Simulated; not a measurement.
**C$_{4}$H$_{2}$ (SMILES [CH]=C=C=[CH-]) (charge −1, doublet): density, localisation and related maps**

Input

```
crystal:
  periodic: [false, false, false]
  atoms:
    - {symbol: C, position_ang: [0.754391, -0.421737, -1.570844]}
    - {symbol: C, position_ang: [-1.453494, 0.244101, 1.539565]}
    - {symbol: C, position_ang: [0.131616, -0.286251, -0.461553]}
    - {symbol: C, position_ang: [-0.628652, -0.056918, 0.609147]}
    - {symbol: H, position_ang: [1.687903, -0.949323, -1.798811]}
    - {symbol: H, position_ang: [-1.439363, -0.006151, 2.606756]}
basis:
  gaussian:
    orbitals: def2-TZVPD
total_charge: -1
magnetization:
  spin_polarized: true
  initial_magnetization: 1
hamiltonian:
  xc: {name: PBE0}
output: {forces: true, orbitals: {seedname: orbitals}}
```

Command:

```sh
dft run input.yaml --threads 2 --pin off --max-ram 4350MiB --events-out events.jsonl --progress --plain --runs-dir runs
```

Geometry: B3LYP-D3(BJ)/def2-SVPD; the highest occupied orbital lies above zero, a sign that basis and functional describe the outermost electron poorly.

Method: isolated molecule in a Gaussian basis; Kohn-Sham density functional theory, functional PBE0.

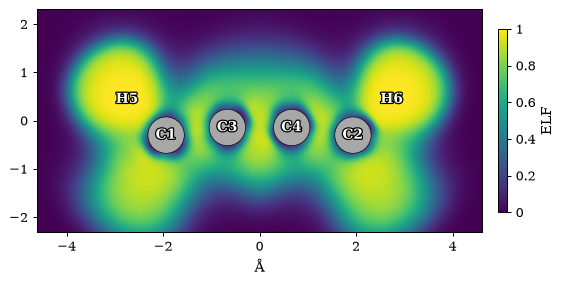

Figure 1. Electron localisation function on the molecular plane. Grey discs cover the atomic cores.

### What do the fields say about this system?

The plane passes through C and H nuclei. C–C (1.28 Å): the ELF peaks at about 0.90 between the atoms; a short, multiple covalent bond. C–H (1.10 Å): the ELF climbs to about 1 towards the hydrogen, as it does in any bond to H (a covalent bond by its length). C–C (1.33 Å): the ELF peaks at about 0.90 between the atoms: a multiple bond. The ELF also peaks beside C1 and C2, away from the bonds: non-bonding electrons, paired or unpaired.

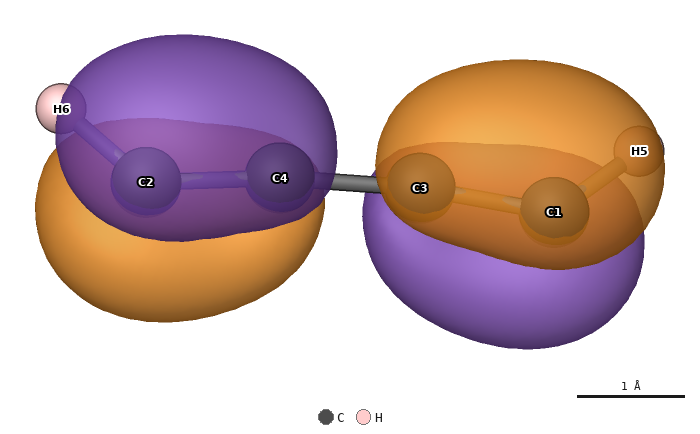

Figure 2. The HOMO−1 (α) at ±0.1 Å⁻³ᐟ² (orange and purple are the two phases), seen at a tilt.

### Describe this orbital and give its energy.

By Hirshfeld shares it lies mainly on C1 (about 30 %), C2 (about 30 %), C3 (about 15 %) and C4 (about 15 %); it changes sign across the molecular plane (π type); π-bonding across C1–C3 and C2–C4; π-antibonding (a node) across C3–C4. Its energy is −1.47 eV.

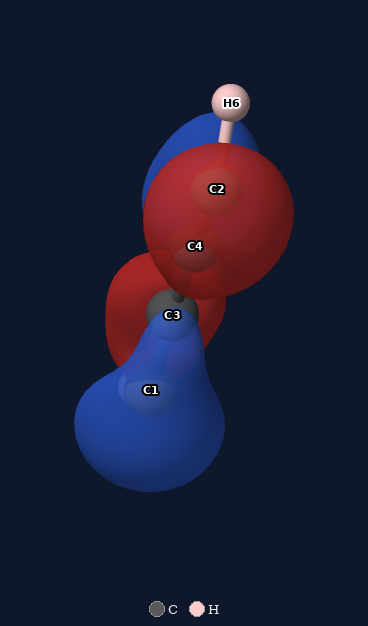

Figure 3. The HOMO (β) at ±0.15 Å⁻³ᐟ² (blue and red are the two phases), seen at an oblique angle.

### Where does this orbital lie, and at what energy?

Its weight (Hirshfeld) is mainly on C1 (about 30 %), C2 (about 30 %), C3 (about 15 %) and C4 (about 15 %); it is symmetric in the molecular plane (an in-plane orbital: σ, lone-pair or in-plane π type). Its energy is −1.25 eV.

Time and hardware: the run behind this (6 atoms in its input) took 7.5 s (wall time) on 2 threads of Arm Neoverse V2. The host was shared, so the time is rough. The program was a development build.
